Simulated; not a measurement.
## CaICl: single-point calculation

System: CaICl (slab, 3 atoms in the cell).
Method: DFT, r2SCAN0, plane waves, PAW.

The run did not end well. The geometry comes from this level: r2SCAN. Figures and captions count atoms from 1; the log counts them from 0 in places.

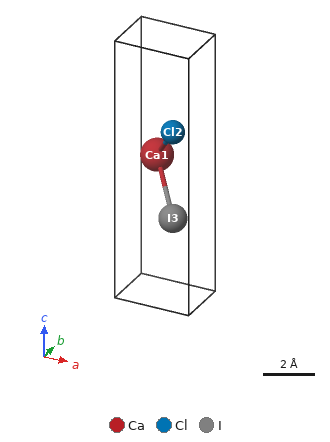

Figure 1. The structure as given in the input (ball-and-stick view of the cell of the calculation, with the vacuum cut short, seen slightly off an axis; atoms are numbered from 1 in the order of the input). An atom can appear more than once, as a periodic image. Near neighbours in the periodic cell (some may lie outside the picture): Ca has 3 Cl at 2.82 Å and 3 I at 3.14 Å; Cl has 3 Ca at 2.82 Å; I has 3 Ca at 3.14 Å.

### Input file
```yaml
crystal:
  lattice:
    - [4.1452616922, 0.0, 0.0]
    - [-2.0726308461, 3.5899019307, 0.0]
    - [0.0, 0.0, 31.2117701584]
  atoms:
    - { symbol: Ca, position: [0.3333333333, 0.6666666667, 0.2941141576] }
    - { symbol: Cl, position: [0.6666666667, 0.3333333333, 0.3421604077] }
    - { symbol: I, position: [0.6666666667, 0.3333333333, 0.228783708] }
  periodic: [true, true, false]
kpoints:
  mp_grid: { grid: [6, 6, 1] }
  band_path:
    path:
      - [0.0, 0.0, 0.0]
      - [0.5, 0.0, 0.0]
      - [0.3333333333, 0.3333333333, 0.0]
      - [0.0, 0.5, 0.0]
    npoints: 1
hamiltonian:
  xc: r2scan0
scf:
  occupations: { method: fixed }
  n_extra_bands: 4
output:
  forces: true
  stress: true
  eigenvalues: true
```

Launch command:
```bash
dft run input.yaml --threads 4 --pin off --max-ram 5529MiB --backend cpu --events-out ev --progress --plain --runs-dir out
```

### What the program printed
```
Warning: output.stress: scf.convergence.dr2_threshold = 1e-7 eV (the SCF's general default) is looser than the 3e-10 eV advised for a printed stress (1e-10 eV for each atom of the cell: 3). What an SCF threshold leaves in a stress goes as its square root, and in the free energy as the threshold itself, and one threshold admits the most on a small cell: of the crystals measured, under no hybrid functional and no lock of the moments, on runs that ended without the residual-converged pass, on stresses that held no estimate of that error, the worst erred by over 100 MPa in a component at 1e-7 eV an atom and by under 5 at 1e-10. Set scf.convergence.dr2_threshold to 3e-10 eV or tighter. The threshold is an SCF's pass mark: one that does not reach it within its budget of iterations ends unconverged, or closes short of it on a stop that the run arms, and scf.convergence.dr2_threshold's page says what that costs each kind of run
Warning: output.stress: scf.exx.energy_threshold = 1e-6 eV is looser than the 3e-8 eV advised for a stress under a hybrid functional (1e-8 eV for each atom of the cell: 3). Every SCF of the exchange loop can meet its threshold on dr2 while the loop round them stops early: no threshold on dr2 bounds what that leaves in the stress. Set scf.exx.energy_threshold to 3e-8 eV or tighter. The threshold is the loop's pass mark: a loop that does not reach it within its budget of cycles ends unconverged, and scf.exx.energy_threshold's page has the law
scf.n_extra_bands = 4 over 17 filled bands (N_el = 34.0): the run solves 21 bands
Engine: dft, x86_64-unknown-linux-gnu
Pseudopotentials: kind: paw
Pseudopotential: Ca, paw, valence charge 10, recommended cutoff 500 eV (meta_gga), Ca.paw
Pseudopotential: Cl, paw, valence charge 7, recommended cutoff 500 eV (meta_gga), Cl.paw
Pseudopotential: I, paw, valence charge 17, recommended cutoff 500 eV (meta_gga), I.paw
Functional definition: r2SCAN0
  parameter a = 0.25
  parameter k0 = 0.174
  parameter k1 = 0.065
  parameter a1 = 4.9479
  exchange = (1 - a)*r2scan_x(k0 = k0, k1 = k1, a1 = a1) + a*exact_x
  correlation = r2scan_c
davidson cushion auto → on  (no smearing: the cushion is to keep the highest requested band from converging to the state above it; pin scf.eigensolver.cushion to override)
Crystal: 3 atoms, lattice volume = 464.465 Å³
Basis set: ecut = 500 eV, 11795 PW (Γ), exchange–correlation on 128×128×960 points (64 copies of the dense FFT grid, shifted against one another)
Bands: 21, of which v1, the nominal top of the filled ones, is band 17 counted from 1 (16 counted from 0)
Symmetry: 6 space group operations
Space group: P3m1 (ITA 156), of the structure as read, at distance tolerance 7.7e-5 Å
k-points: 7 of 36 (time reversal used)
Non-local potential: Ca, projectors of the file, l = 0: 3, l = 1: 2, l = 2: 2
Non-local potential: Cl, projectors of the file, l = 0: 2, l = 1: 2, l = 2: 2
Non-local potential: I, projectors of the file, l = 0: 2, l = 1: 2, l = 2: 2, l = 3: 2
PAW form: soft (Blöchl's): semilocal exchange-correlation on the pseudo side does not see the compensation charge
PAW frozen core: Ca, regenerated for the run's functional, and the local potential with it (the file was generated under x = pbe(κ = 0.804, μ = 0.2195149727645171), c = pbe(β = 0.06672455060314922))
PAW frozen core: Cl, regenerated for the run's functional, and the local potential with it (the file was generated under x = pbe(κ = 0.804, μ = 0.2195149727645171), c = pbe(β = 0.06672455060314922))
PAW frozen core: I, regenerated for the run's functional, and the local potential with it (the file was generated under x = pbe(κ = 0.804, μ = 0.2195149727645171), c = pbe(β = 0.06672455060314922))
PAW one-centre angular grid: Ca, 302 points (default); XC on 160 Gauss nodes
PAW one-centre angular grid: Cl, 302 points (default); XC on 160 Gauss nodes
PAW one-centre angular grid: I, 590 points (default); XC on 160 Gauss nodes
Initial density: superposition of atomic densities (neutral atoms: chi_scale 0, normalization atom), corrected by the library's trained network
Initial wavefunctions: pseudopotential atomic-orbital guess
Functional: x = r2scan, c = r2scan; τ floored in thin density (d = 2e-4 eV/Å³), warm-up for x = 0.75 r2scan + 0.25 exact, c = r2scan; τ floored in thin density (d = 2e-4 eV/Å³)
SCF iter   1: F=—  HF=-10439.502162 eV  |F-HF|=—  |Δ(HF+E_count)|=         —  Δρ=1.93e-3  dr2=1.78e-2  dr2_τ=6.63e-3  ethr=1.77e-3  ⟨swp⟩=12.4  Hψ=860  notcnv=0
preconditioner: auto → none  [insulator: Δε(μ)=3.458 eV  Ē_g=8.675 eV  n_scr=34 (ndim 8)  ℏωp=6.4 eV  f_vac=0.766]
SCF iter   2: F=—  HF=-10439.552919 eV  |F-HF|=—  |Δ(HF+E_count)|=   5.08e-2  Δρ=8.24e-4  dr2=2.53e-3  dr2_τ=1.04e-4  ethr=5.24e-5  ⟨swp⟩=4.4  Hψ=481  notcnv=0  defer=21
SCF iter   3: F=—  HF=-10439.554355 eV  |F-HF|=—  |Δ(HF+E_count)|=   1.44e-3  Δρ=3.29e-4  dr2=2.09e-3  dr2_τ=4.91e-5  ethr=7.45e-6  ⟨swp⟩=5.3  Hψ=476  notcnv=0  defer=5
SCF iter   4: F=-10439.554142 eV  HF=-10439.554112 eV  |F-HF|=3.03e-5  |Δ(HF+E_count)|=   2.43e-4  Δρ=1.94e-4  dr2=2.53e-4  dr2_τ=8.29e-6  ethr=6.16e-6  ⟨swp⟩=4.4  Hψ=408  notcnv=0
SCF 1 stopped early in 4 iterations: F = -10439.554142 eV  dr2 = 2.53e-4
  greatest PAW one-centre occupation: 0.999 electrons in one spin orbital (limit 2), on the I atom at site 2 (counted from 0), in its partial waves of l = 2
Initial density: handed on by an earlier stage of this run
Initial wavefunctions: those handed on with the density
Functional: x = 0.75 r2scan + 0.25 exact, c = r2scan; τ floored in thin density (d = 2e-4 eV/Å³)
Exchange kernel: α = 0.2500, full range, Wigner–Seitz truncation, v(0) = 22300.4923 eV·Å³, q-mesh 6×6×1, nearest image of the exchange supercell L = 24.87 Å, pair-density grid 24×24×144, without the augmentation charges, whose exchange is taken in its separable form by FFT convolution over the k-point mesh (sized by the pseudopotential files, 27×27×240 at the most)
Frozen-core exchange: fock
SCF iter   1: F=—  HF=-10439.440039 eV  |F-HF|=—  |Δ(HF+E_count)|=         —  Δρ=1.08e-3  dr2=1.58e-2  dr2_τ=3.08e-4  ethr=7.43e-6  ⟨swp⟩=13.4  Hψ=840  notcnv=0
preconditioner: auto → none  [insulator: Δε(μ)=5.113 eV  Ē_g=10.894 eV  n_scr=34 (ndim 8)  ℏωp=6.4 eV  f_vac=0.767]
SCF iter   2: F=—  HF=-10439.435623 eV  |F-HF|=—  |Δ(HF+E_count)|=   4.42e-3  Δρ=6.03e-4  dr2=5.27e-3  dr2_τ=1.06e-4  ethr=7.43e-6  ⟨swp⟩=6.1  Hψ=536  notcnv=0
iter 3 solved again at ethr=5.54e-7 eV; its pass at ethr=7.43e-6 eV (dr2=1.89e-4 eV) is discarded
SCF iter   3: F=—  HF=-10439.434860 eV  |F-HF|=—  |Δ(HF+E_count)|=   7.63e-4  Δρ=3.02e-4  dr2=5.61e-4  dr2_τ=1.91e-5  ethr=5.54e-7  ⟨swp⟩=3.3  Hψ=777  notcnv=0
SCF iter   4: F=—  HF=-10439.439489 eV  |F-HF|=—  |Δ(HF+E_count)|=   4.63e-3  Δρ=1.86e-4  dr2=2.25e-4  dr2_τ=5.80e-6  ethr=5.54e-7  ⟨swp⟩=6.0  Hψ=602  notcnv=0  defer=16
SCF iter   5: F=—  HF=-10439.439412 eV  |F-HF|=—  |Δ(HF+E_count)|=   7.76e-5  Δρ=5.06e-5  dr2=2.06e-5  dr2_τ=4.74e-7  ethr=5.54e-7  ⟨swp⟩=4.7  Hψ=415  notcnv=0
SCF iter   6: F=—  HF=-10439.439408 eV  |F-HF|=—  |Δ(HF+E_count)|=   3.55e-6  Δρ=9.59e-6  dr2=1.34e-5  dr2_τ=3.53e-8  ethr=4.40e-8  ⟨swp⟩=5.1  Hψ=446  notcnv=0
SCF iter   7: F=—  HF=-10439.439538 eV  |F-HF|=—  |Δ(HF+E_count)|=   1.30e-4  Δρ=2.25e-5  dr2=5.05e-6  dr2_τ=1.14e-7  ethr=1.04e-9  ⟨swp⟩=6.9  Hψ=738  notcnv=0  defer=25
SCF iter   8: F=-10439.439536 eV  HF=-10439.439536 eV  |F-HF|=6.19e-8  |Δ(HF+E_count)|=   1.84e-6  Δρ=4.93e-6  dr2=2.99e-7  dr2_τ=1.79e-8  ethr=1.04e-9  ⟨swp⟩=6.4  Hψ=587  notcnv=0
SCF 2 stopped early in 8 iterations: F = -10439.439536 eV  dr2 = 2.99e-7
  Residual-converged pass: ⟨swp⟩=3.4  Hψ=393  notcnv=0  max |occ|·‖R‖ = 6.6e-6 eV (tolerance 6.7e-6 eV)  dr2=3.00e-7  dr2_τ=1.79e-8  dr2_onsite=2.71e-8  max |Δocc| = 0.0e0
hybrid outer 1: dexx = +5.400e-3 eV, tail = 1.54e-5 eV
Exchange kernel: α = 0.2500, full range, Wigner–Seitz truncation, v(0) = 22300.4923 eV·Å³, q-mesh 6×6×1, nearest image of the exchange supercell L = 24.87 Å, pair-density grid 24×24×144, without the augmentation charges, whose exchange is taken in its separable form by FFT convolution over the k-point mesh (sized by the pseudopotential files, 27×27×240 at the most)
Frozen-core exchange: fock
SCF iter   1: F=—  HF=-10439.439600 eV  |F-HF|=—  |Δ(HF+E_count)|=         —  Δρ=1.76e-5  dr2=1.40e-6  dr2_τ=1.89e-7  ethr=2.27e-7  ⟨swp⟩=6.4  Hψ=444  notcnv=0
preconditioner: auto → none  [insulator: Δε(μ)=4.976 eV  Ē_g=10.748 eV  n_scr=34 (ndim 8)  ℏωp=6.4 eV  f_vac=0.768]
SCF iter   2: F=—  HF=-10439.439600 eV  |F-HF|=—  |Δ(HF+E_count)|=   3.45e-7  Δρ=6.38e-6  dr2=1.61e-7  dr2_τ=1.13e-8  ethr=3.20e-9  ⟨swp⟩=5.6  Hψ=468  notcnv=0  defer=1
SCF iter   3: F=—  HF=-10439.439600 eV  |F-HF|=—  |Δ(HF+E_count)|=   3.86e-7  Δρ=1.52e-6  dr2=1.24e-8  dr2_τ=7.05e-10  ethr=2.60e-10  ⟨swp⟩=6.0  Hψ=523  notcnv=0  defer=20
SCF iter   4: F=-10439.439600 eV  HF=-10439.439600 eV  |F-HF|=4.98e-10  |Δ(HF+E_count)|=   1.08e-8  Δρ=3.55e-7  dr2=8.37e-10  dr2_τ=4.70e-11  ethr=3.19e-11  ⟨swp⟩=5.6  Hψ=540  notcnv=0  defer=22
SCF 3 converged in 4 iterations: F = -10439.439600 eV  dr2 = 8.37e-10
  Residual-converged pass: ⟨swp⟩=4.0  Hψ=467  notcnv=0  max |occ|·‖R‖ = 4.9e-7 eV (tolerance 5.4e-7 eV)  dr2=8.48e-10  dr2_τ=4.82e-11  dr2_onsite=5.44e-11  max |Δocc| = 0.0e0
```

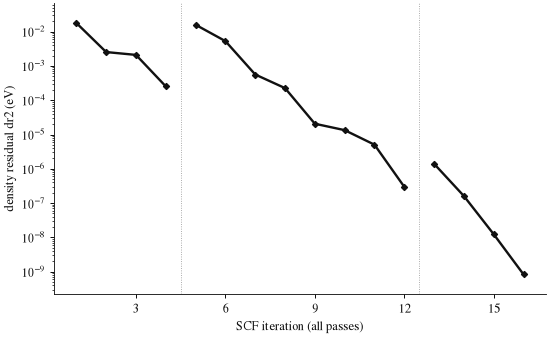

Figure 2. Convergence of the self-consistent field: density residual dr2 against the SCF iteration. The run starts with a semilocal functional; after that each stretch between dotted lines is one SCF of the hybrid functional between two exact rebuilds of the exchange operator by the outer loop. Early passes are stopped at a loose threshold. The passes take 4, 8 and 4 iterations.

```
hybrid outer 2: dexx = +6.045e-7 eV, tail = 1.08e-8 eV, Δε = 2.78e-3 eV (about 8.79e-5 eV left of the loop's levels), ΔF = 3.87e-3 eV/Å (tail 5.17e-4)
NSCF: frozen V_eff on 4 k-points
```

### Outcome

- outcome: stopped at the time limit
- hardware: 4 threads of Intel Xeon @ 2.50GHz (Skylake/Cascade Lake), 189 GiB of memory available, shared host
- wall time: 7.7 min (CPU time 27 min)
- peak memory: 4.5 GiB

### What went wrong

The run was cut off by its time limit, so the output is incomplete. Warnings of the run: the exchange loop's threshold is looser than advised for the stress; the SCF threshold is looser than advised for the printed stress.
